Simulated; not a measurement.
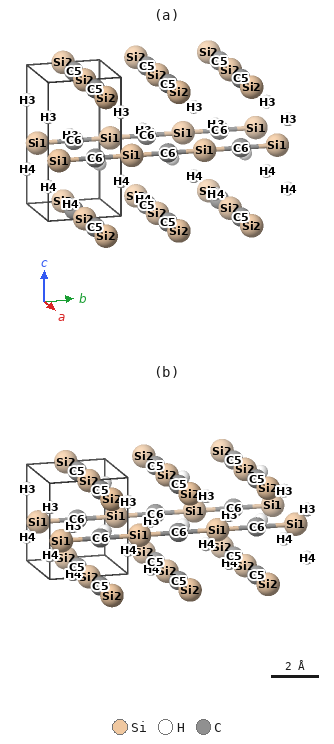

The structure of a crystal of SiHC (a generated structure, set up in P4_2/mmc) (coarse preliminary run) before (top) and after (bottom) a relaxation, at one scale.

A ball-and-stick model of the cell of the calculation, repeated 2 × 3 × 1 with one cell outlined, seen slightly off an axis.

All numbers below come from DFT PBE, scalar-relativistic, plane waves, PAW.

Input
```yaml
crystal:
  lattice:
    - [3.27890311, 0.0, 0.0]
    - [0.0, 3.27890311, 0.0]
    - [0.0, 0.0, 6.17074191]
  atoms:
    - { symbol: Si, position: [0.5, 0.0, 0.5] }
    - { symbol: Si, position: [0.0, 0.5, 0.0] }
    - { symbol: H, position: [0.0, 0.0, 0.75] }
    - { symbol: H, position: [0.0, 0.0, 0.25] }
    - { symbol: C, position: [0.5, 0.5, 0.0] }
    - { symbol: C, position: [0.5, 0.5, 0.5] }
basis:
  ecutwfc: 420
kpoints:
  mp_grid: { grid: [6, 6, 4] }
hamiltonian:
  xc: pbe
scf:
  occupations: { method: gaussian, width: 0.1 }
  lower_state_search: "off"
output:
  forces: true
  stress: true
  eigenvalues: true
relax:
  adjacent_minimum: "off"
  f_tol: 0.04
  max_steps: 70
  cell: { stress_tol: 0.4 }
```

Launched with:
```bash
dft run input.yaml --threads 1 --pin off --max-ram 2560MiB --backend cpu --events-out ev --progress --plain --runs-dir out
```

What changed between the two?

The atoms keep their places relative to the cell (all moves are under 0.005 Å). Cell: a = b 3.279 → 3.519 Å (+7.3 %), c 6.171 → 4.280 Å (−30.6 %). Volume −20.1 %. Near-neighbour distances that change, for instance: Si1–C6 1.639 → 1.759 Å. The space group stays P4_2/mmc (No. 131). The energy falls by 286 meV per atom in 13 accepted moves (16 points after the start). All forces vanish by symmetry, so only the cell relaxes. The pressure goes from 8.51 to 0.07 GPa. The line search rejected the trial step at point 10 of the run, counted from 0. The SCF was repeated twice at an unchanged geometry on a basis and grid sized afresh for the cell, which shifted the energy by 1.3 meV per atom at most.

Limits of the set-up: without a dispersion correction the spacing of layers or molecules that only dispersion holds together is unreliable.

Timing: the PBE cell relaxation behind this (6 atoms in its input) took 45 s (wall time) on one thread of Intel Xeon at 2.7 GHz, with a peak memory of 0.37 GiB. The host was shared, so the time is rough. The program was a development build.
